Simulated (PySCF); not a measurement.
Input file:

```
{"job": {"kind": "nmr", "xc": "PBE0", "basis": "pcSseg-1"}, "charge": 0, "multiplicity": 1}
C     -3.102762     0.786885    -0.833037
C     -2.201755     0.446833     0.344385
O     -1.543404    -0.765331     0.096368
Si    -0.162778    -1.331015     0.731641
O      0.121431    -2.728191    -0.035451
C      1.319742    -0.243666     0.369500
C      2.528733    -0.588132    -0.157775
C      3.433413     0.488922    -0.272736
C      2.907754     1.655650     0.179230
S      1.299222     1.452164     0.748114
H     -2.506868     0.896581    -1.735298
H     -3.826080    -0.009127    -0.990175
H     -3.630249     1.716567    -0.639104
H     -2.794070     0.343576     1.261689
H     -1.467855     1.245119     0.502307
H     -0.299431    -1.531414     2.177543
H     -0.617455    -3.253771    -0.330101
H      2.751019    -1.596728    -0.455568
H      4.428052     0.397734    -0.672675
H      3.358193     2.628021     0.210828
```

Command:

```sh
OMP_NUM_THREADS=1 python probes_run.py task.json out
```

Geometry: GFN2-xTB.

All numbers below come from PBE0/pcSseg-1, SCF density, gas phase, non-relativistic in PySCF 2.14.0.

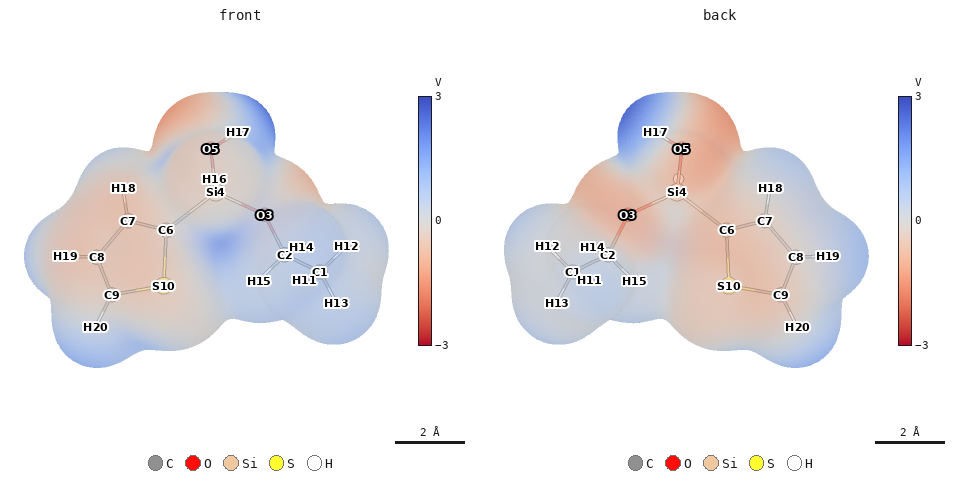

C$_{6}$H$_{10}$O$_{2}$SSi. The electrostatic potential painted on the density surface at 0.002 e/bohr³, seen from the front and from behind; the colour scale runs from red (negative) to blue (positive).

Q: Where is the surface potential most negative and most positive?

A: The most negative region (about −1.3 V, or −30 kcal/mol for a unit charge) lies over O5, the most positive (about +2.3 V, or +53 kcal/mol for a unit charge) over H17. O5 is a likely acceptor of a hydrogen bond.

Timing: the PBE0/pcSseg-1 NMR shielding run behind this (20 atoms in its input) took 76 s of wall time on one thread of Arm Neoverse V1, with a peak memory of 1.1 GiB. The host was shared, so the time is rough.
